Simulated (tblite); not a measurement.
# Run report: CH13Cl2FSi6, geometry relaxation (part 1 of 2)

The run: geometry relaxation of CH13Cl2FSi6. Method and program: GFN2-xTB geometry optimisation, gas phase (tblite 0.8.0).

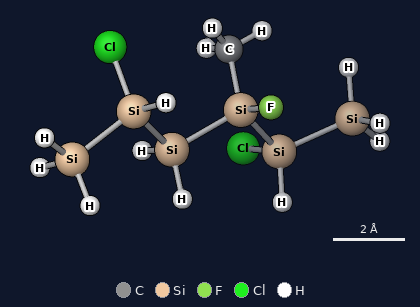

Fig. 1: The input geometry (ball-and-stick view, seen at a tilt). Bond lengths as drawn: Cl–Si 2.04 to 2.06 Å, C–H 1.09 to 1.11 Å, C–Si 1.85 Å, F–Si 1.60 Å, H–Si 1.48 to 1.50 Å and Si–Si 2.28 to 2.29 Å.

Input file:
```
{"job": {"xc": "GFN2-xTB", "basis": "xTB", "kind": "relax"}, "charge": 0, "multiplicity": 1}
C     -1.102600     0.159300     1.929600
Si    -0.777800     0.480500     0.138800
F     -0.551900     2.049900    -0.055900
Si     1.083000    -0.649800    -0.572200
Si     2.872400     0.152100     0.609900
Si     4.737500    -0.735000    -0.388600
Cl     2.753700    -0.390300     2.572400
Si    -2.503500    -0.272500    -1.138600
Si    -4.307900     1.044600    -0.650800
Cl    -2.909300    -2.248100    -0.718600
H     -0.318000     0.560900     2.563600
H     -1.202900    -0.910400     2.149600
H     -2.048300     0.640500     2.260500
H      1.280400    -0.437800    -2.026800
H      0.921600    -2.111700    -0.339000
H      2.906000     1.643700     0.584200
H      5.980800    -0.272700     0.304200
H      4.702800    -2.226100    -0.347700
H      4.822200    -0.307800    -1.803600
H     -2.161300    -0.212800    -2.586100
H     -4.056900     2.467700    -1.028600
H     -4.608700     1.004100     0.806800
H     -5.516100     0.598900    -1.375300
```

The first line tells a small driver script what to run in tblite; the rest is the geometry in Å.

Run on 1 CPU thread, shared host.

Command:
```bash
OMP_NUM_THREADS=1 python <driver script> task.json out
```

Log:
```
step      E/eV     max force
  0    -899.79073    1.605
  1    -899.89003    0.623
  2    -899.94002    0.484
  3    -899.96695    0.407
  4    -899.99790    0.535
  5    -900.02912    0.521
  6    -900.06170    0.453
  7    -900.09443    0.461
  8    -900.12355    0.359
  9    -900.14427    0.264
 10    -900.16096    0.251
 11    -900.17766    0.293
 12    -900.19502    0.288
 13    -900.21228    0.286
 14    -900.22889    0.292
 15    -900.24360    0.291
 16    -900.25521    0.280
 17    -900.26400    0.234
 18    -900.27146    0.189
 19    -900.27994    0.237
 20    -900.29021    0.335
 21    -900.30111    0.327
 22    -900.31144    0.254
 23    -900.32043    0.214
 24    -900.32765    0.202
 25    -900.33377    0.183
 26    -900.33943    0.166
 27    -900.34466    0.203
 28    -900.35031    0.236
 29    -900.35679    0.231
 30    -900.36256    0.151
 31    -900.36640    0.111
 32    -900.36865    0.092
 33    -900.37038    0.105
 34    -900.37231    0.102
 35    -900.37422    0.101
 36    -900.37570    0.081
 37    -900.37676    0.063
 38    -900.37759    0.069
 39    -900.37825    0.064
 40    -900.37869    0.045
 41    -900.37893    0.033
 42    -900.37893    0.033
 43    -900.37904    0.027
 44    -900.37946    0.047
 45    -900.37962    0.051
 46    -900.38006    0.042
 47    -900.38035    0.036
 48    -900.38068    0.038
 49    -900.38099    0.049
 50    -900.38137    0.058
 51    -900.38179    0.052
 52    -900.38226    0.058
 53    -900.38276    0.067
 54    -900.38329    0.059
 55    -900.38380    0.061
 56    -900.38428    0.056
 57    -900.38469    0.042
 58    -900.38501    0.037
 59    -900.38527    0.037
 60    -900.38556    0.052
 61    -900.38592    0.067
 62    -900.38635    0.067
 63    -900.38670    0.049
 64    -900.38693    0.030
 65    -900.38712    0.035
 66    -900.38732    0.040
 67    -900.38756    0.035
 68    -900.38778    0.033
 69    -900.38797    0.027
 70    -900.38816    0.037
 71    -900.38837    0.049
 72    -900.38858    0.048
 73    -900.38876    0.036
 74    -900.38892    0.028
 75    -900.38907    0.034
 76    -900.38923    0.040
 77    -900.38940    0.038
 78    -900.38956    0.032
 79    -900.38970    0.028
 80    -900.38980    0.024
 81    -900.38988    0.027
 82    -900.38998    0.029
 83    -900.39014    0.035
 84    -900.39036    0.042
 85    -900.39058    0.033
 86    -900.39072    0.023
 87    -900.39080    0.020
 88    -900.39090    0.027
 89    -900.39104    0.035
 90    -900.39118    0.033
 91    -900.39128    0.022
 92    -900.39135    0.021
 93    -900.39144    0.023
 94    -900.39157    0.039
 95    -900.39174    0.051
 96    -900.39192    0.048
 97    -900.39206    0.032
 98    -900.39215    0.019
 99    -900.39225    0.030
100    -900.39239    0.042
101    -900.39259    0.044
102    -900.39281    0.036
103    -900.39299    0.030
104    -900.39312    0.028
105    -900.39322    0.023
106    -900.39331    0.019
107    -900.39340    0.018
108    -900.39347    0.016
109    -900.39354    0.019
110    -900.39364    0.025
111    -900.39376    0.031
112    -900.39388    0.027
113    -900.39397    0.021
114    -900.39404    0.023
115    -900.39411    0.021
116    -900.39417    0.024
117    -900.39423    0.018
118    -900.39428    0.021
119    -900.39435    0.020
120    -900.39445    0.025
121    -900.39454    0.023
122    -900.39460    0.014
123    -900.39464    0.012
124    -900.39468    0.018
125    -900.39477    0.030
126    -900.39489    0.035
127    -900.39502    0.029
128    -900.39512    0.024
129    -900.39518    0.019
130    -900.39524    0.021
131    -900.39531    0.024
132    -900.39539    0.026
133    -900.39548    0.028
134    -900.39556    0.024
135    -900.39563    0.018
136    -900.39569    0.015
137    -900.39572    0.016
138    -900.39575    0.016
139    -900.39577    0.012
140    -900.39581    0.017
141    -900.39585    0.019
142    -900.39589    0.019
143    -900.39593    0.020
144    -900.39598    0.016
145    -900.39602    0.020
146    -900.39606    0.014
147    -900.39610    0.017
148    -900.39615    0.018
149    -900.39621    0.028
150    -900.39628    0.033
151    -900.39636    0.027
152    -900.39643    0.018
153    -900.39649    0.017
154    -900.39653    0.017
155    -900.39658    0.021
156    -900.39664    0.024
157    -900.39672    0.026
158    -900.39681    0.025
159    -900.39689    0.016
160    -900.39693    0.017
161    -900.39697    0.019
162    -900.39701    0.020
163    -900.39706    0.021
164    -900.39710    0.013
165    -900.39712    0.012
166    -900.39714    0.013
167    -900.39717    0.017
168    -900.39721    0.017
169    -900.39725    0.013
170    -900.39727    0.011
171    -900.39729    0.008
172    -900.39731    0.010
173    -900.39733    0.015
174    -900.39735    0.015
175    -900.39737    0.009
176    -900.39739    0.010
177    -900.39740    0.007
178    -900.39741    0.007
179    -900.39742    0.006
180    -900.39743    0.009
181    -900.39744    0.012
182    -900.39746    0.011
183    -900.39747    0.008
184    -900.39749    0.009
185    -900.39750    0.007
186    -900.39751    0.008
187    -900.39751    0.006
188    -900.39752    0.007
189    -900.39753    0.008
190    -900.39754    0.010
191    -900.39755    0.012
192    -900.39756    0.010
193    -900.39757    0.010
194    -900.39758    0.009
195    -900.39759    0.008
196    -900.39760    0.009
197    -900.39761    0.007
198    -900.39762    0.006
199    -900.39764    0.009
200    -900.39766    0.013
201    -900.39768    0.013
202    -900.39770    0.012
203    -900.39772    0.010
204    -900.39774    0.012
205    -900.39777    0.013
206    -900.39781    0.018
207    -900.39785    0.018
208    -900.39789    0.016
209    -900.39792    0.011
210    -900.39794    0.009
211    -900.39795    0.010
212    -900.39797    0.010
213    -900.39799    0.013
214    -900.39801    0.010
215    -900.39802    0.007
216    -900.39803    0.006
217    -900.39804    0.010
218    -900.39805    0.014
219    -900.39807    0.014
220    -900.39809    0.009
221    -900.39811    0.007
222    -900.39812    0.007
223    -900.39813    0.009
224    -900.39814    0.010
225    -900.39816    0.010
226    -900.39817    0.009
227    -900.39818    0.008
228    -900.39820    0.010
229    -900.39821    0.009
230    -900.39822    0.010
231    -900.39823    0.007
232    -900.39824    0.006
233    -900.39824    0.005
234    -900.39825    0.007
235    -900.39825    0.008
236    -900.39826    0.009
237    -900.39828    0.011
238    -900.39829    0.009
239    -900.39830    0.008
240    -900.39831    0.008
241    -900.39832    0.008
242    -900.39833    0.009
243    -900.39835    0.012
244    -900.39836    0.009
245    -900.39837    0.007
246    -900.39838    0.008
247    -900.39839    0.009
248    -900.39841    0.013
249    -900.39842    0.012
250    -900.39843    0.007
251    -900.39844    0.006
252    -900.39845    0.008
253    -900.39847    0.010
254    -900.39848    0.011
255    -900.39850    0.009
256    -900.39851    0.006
257    -900.39852    0.006
258    -900.39852    0.006
259    -900.39853    0.007
260    -900.39854    0.006
261    -900.39856    0.007
262    -900.39857    0.007
263    -900.39858    0.008
264    -900.39859    0.008
265    -900.39860    0.007
266    -900.39861    0.007
267    -900.39862    0.010
268    -900.39863    0.012
269    -900.39865    0.012
270    -900.39866    0.012
271    -900.39868    0.013
272    -900.39870    0.014
273    -900.39872    0.013
274    -900.39874    0.012
275    -900.39877    0.016
276    -900.39879    0.015
277    -900.39882    0.013
278    -900.39884    0.010
279    -900.39886    0.011
280    -900.39889    0.013
281    -900.39892    0.015
282    -900.39895    0.017
283    -900.39897    0.014
284    -900.39899    0.008
285    -900.39900    0.007
286    -900.39901    0.007
287    -900.39902    0.008
288    -900.39903    0.010
289    -900.39905    0.011
290    -900.39906    0.009
291    -900.39907    0.007
292    -900.39909    0.008
293    -900.39909    0.008
294    -900.39910    0.007
295    -900.39911    0.008
296    -900.39912    0.007
297    -900.39913    0.012
298    -900.39915    0.015
299    -900.39917    0.013
300    -900.39918    0.006
301    -900.39918    0.004
302    -900.39919    0.005
303    -900.39920    0.008
304    -900.39920    0.009
305    -900.39921    0.009
306    -900.39922    0.007
307    -900.39923    0.005
308    -900.39923    0.003
```

Trajectory as extended XYZ (Å, eV, eV/Å), 12 frames, from step=0 to step=308:
```
23
Properties=species:S:1:pos:R:3:forces:R:3 step=0 energy=-899.79073
C    -1.1026    0.1593    1.9296   -0.8610   0.0720   1.3530
Si   -0.7778    0.4805    0.1388    0.3150  -1.1840  -0.8500
F    -0.5519    2.0499   -0.0559    0.0140   0.8580  -0.0690
Si    1.0830   -0.6498   -0.5722    0.0280  -0.2060  -0.0190
Si    2.8724    0.1521    0.6099    0.4110   0.3380  -0.1850
Si    4.7375   -0.7350   -0.3886    0.8090  -0.1330   0.1230
Cl    2.7537   -0.3903    2.5724   -0.0330   0.0720   0.0550
Si   -2.5035   -0.2725   -1.1386   -0.4520  -0.0130  -0.4690
Si   -4.3079    1.0446   -0.6508   -0.7400   0.4190  -0.0400
Cl   -2.9093   -2.2481   -0.7186    0.1310   0.2410  -0.1090
H    -0.3180    0.5609    2.5636    0.0460  -0.0590   0.0880
H    -1.2029   -0.9104    2.1496    0.0830   0.3530  -0.1100
H    -2.0483    0.6405    2.2605    0.5230  -0.2830  -0.1190
H     1.2804   -0.4378   -2.0268    0.0230  -0.1560   0.2230
H     0.9216   -2.1117   -0.3390    0.0090   0.3250  -0.1900
H     2.9060    1.6437    0.5842   -0.0460  -0.3260   0.1540
H     5.9808   -0.2727    0.3042   -0.2890  -0.2690  -0.3380
H     4.7028   -2.2261   -0.3477    0.0920   0.4670  -0.0590
H     4.8222   -0.3078   -1.8036    0.0020  -0.1320   0.3080
H    -2.1613   -0.2128   -2.5861   -0.0460  -0.1560   0.2560
H    -4.0569    2.4677   -1.0286   -0.0940  -0.4800   0.1710
H    -4.6087    1.0041    0.8068    0.0150   0.0730  -0.3620
H    -5.5161    0.5989   -1.3753    0.0610   0.1790   0.1870
23
Properties=species:S:1:pos:R:3:forces:R:3 step=28 energy=-900.35031
C    -1.1474    0.1421    1.9793    0.0080   0.0340  -0.1160
Si   -0.8780    0.2432    0.0945    0.1770   0.0900  -0.0340
F    -0.7036    1.8652   -0.1366   -0.0280  -0.0720  -0.0250
Si    1.2049   -0.6527   -0.4785    0.0650   0.0180   0.0110
Si    3.1574    0.0976    0.5883   -0.0890  -0.0510  -0.2130
Si    5.1245   -0.7453   -0.3355   -0.0720   0.0210   0.0100
Cl    2.9678   -0.3868    2.5710    0.0430  -0.0030   0.1000
Si   -2.8143   -0.1981   -1.1277   -0.0140   0.0500   0.0500
Si   -4.6969    1.1111   -0.7108    0.0040  -0.0380   0.0270
Cl   -3.1809   -2.2051   -0.8684   -0.0610  -0.0240  -0.0080
H    -0.3051    0.5744    2.5134    0.0030  -0.0810   0.0170
H    -1.2707   -0.8871    2.3015   -0.0050   0.0560   0.0720
H    -2.0292    0.7042    2.2702   -0.0670  -0.0340   0.0710
H     1.4358   -0.4352   -1.9231   -0.0240  -0.0400   0.0530
H     1.1107   -2.1200   -0.3385   -0.0020   0.0440  -0.0320
H     3.1612    1.5678    0.5956    0.0210   0.0480   0.0490
H     6.4168   -0.3625    0.2398   -0.0180   0.0070   0.0440
H     5.0622   -2.2114   -0.3033    0.0680   0.0360  -0.0590
H     5.1447   -0.2901   -1.7320    0.0260  -0.0830   0.0460
H    -2.4622   -0.1183   -2.5526    0.0250  -0.0190  -0.1070
H    -4.3824    2.4870   -1.0965    0.0040   0.0390   0.0460
H    -4.9693    1.0686    0.7312   -0.0670   0.0650  -0.0040
H    -5.9507    0.7780   -1.3934    0.0040  -0.0640   0.0030
23
Properties=species:S:1:pos:R:3:forces:R:3 step=56 energy=-900.38428
C    -1.1567    0.1428    1.9561   -0.0010   0.0030   0.0000
Si   -0.8624    0.2465    0.0744    0.0070  -0.0020   0.0020
F    -0.6921    1.8616   -0.1769    0.0120   0.0200  -0.0070
Si    1.2146   -0.6637   -0.4947   -0.0180  -0.0050   0.0020
Si    3.1786    0.0747    0.5371    0.0260   0.0130  -0.0480
Si    5.1860   -0.7460   -0.3233    0.0090  -0.0030   0.0090
Cl    3.0568   -0.4123    2.5350   -0.0060  -0.0060   0.0170
Si   -2.8420   -0.1546   -1.1023    0.0310  -0.0330  -0.0180
Si   -4.7450    1.1300   -0.6835    0.0020   0.0040   0.0030
Cl   -3.2965   -2.1526   -0.8384    0.0010   0.0450  -0.0020
H    -0.3093    0.5360    2.5118    0.0040  -0.0200  -0.0050
H    -1.3118   -0.8840    2.2738   -0.0010   0.0170   0.0120
H    -2.0305    0.7176    2.2534    0.0020  -0.0090   0.0050
H     1.4311   -0.4699   -1.9425   -0.0090  -0.0140   0.0080
H     1.0974   -2.1264   -0.3454    0.0080   0.0050  -0.0120
H     3.1826    1.5490    0.5775    0.0090  -0.0170  -0.0020
H     6.4143   -0.3050    0.3483   -0.0330  -0.0040   0.0000
H     5.1973   -2.2133   -0.2943    0.0180   0.0320  -0.0060
H     5.3003   -0.3339   -1.7266   -0.0050  -0.0120   0.0330
H    -2.4939   -0.1049   -2.5370   -0.0280   0.0000  -0.0060
H    -4.4945    2.5267   -1.0464    0.0110  -0.0070   0.0080
H    -5.0841    1.1018    0.7440   -0.0220   0.0060   0.0060
H    -5.9448    0.7069   -1.4122   -0.0170  -0.0130   0.0010
23
Properties=species:S:1:pos:R:3:forces:R:3 step=84 energy=-900.39036
C    -1.1426    0.1444    1.9361    0.0040   0.0020   0.0090
Si   -0.8489    0.2674    0.0554   -0.0120  -0.0120   0.0000
F    -0.6354    1.8793   -0.1841   -0.0080  -0.0060  -0.0050
Si    1.1979   -0.6948   -0.5363    0.0250  -0.0170  -0.0110
Si    3.1723    0.0384    0.4840   -0.0210   0.0300  -0.0210
Si    5.2288   -0.7402   -0.2864    0.0070   0.0020   0.0010
Cl    3.0024   -0.4307    2.4863    0.0010   0.0020   0.0080
Si   -2.8509   -0.1185   -1.0887    0.0090  -0.0060  -0.0280
Si   -4.7739    1.1331   -0.6575   -0.0240   0.0210   0.0100
Cl   -3.2838   -2.1159   -0.7873   -0.0020   0.0200  -0.0100
H    -0.2744    0.4803    2.4967    0.0070   0.0040   0.0000
H    -1.3489   -0.8781    2.2378   -0.0040   0.0030  -0.0090
H    -1.9860    0.7561    2.2472    0.0090   0.0030   0.0060
H     1.3880   -0.5293   -1.9914    0.0060  -0.0050   0.0140
H     1.0677   -2.1542   -0.3634   -0.0020   0.0170  -0.0070
H     3.1796    1.5145    0.5097   -0.0060  -0.0300   0.0030
H     6.3932   -0.2363    0.4496    0.0000  -0.0060  -0.0050
H     5.3124   -2.2031   -0.2520   -0.0020   0.0030   0.0090
H     5.3936   -0.3329   -1.6845    0.0020   0.0020   0.0070
H    -2.5559   -0.0776   -2.5370   -0.0040  -0.0060   0.0250
H    -4.5399    2.5387   -1.0018    0.0040  -0.0210   0.0070
H    -5.1432    1.0912    0.7634    0.0030  -0.0040  -0.0150
H    -5.9571    0.6952   -1.4081    0.0070   0.0030   0.0120
```

Run time: the GFN2-xTB geometry optimisation behind this (23 atoms in its input) took 14 s of wall time on one thread of Intel Xeon Platinum 8259CL. The machine was shared, so the time is rough.
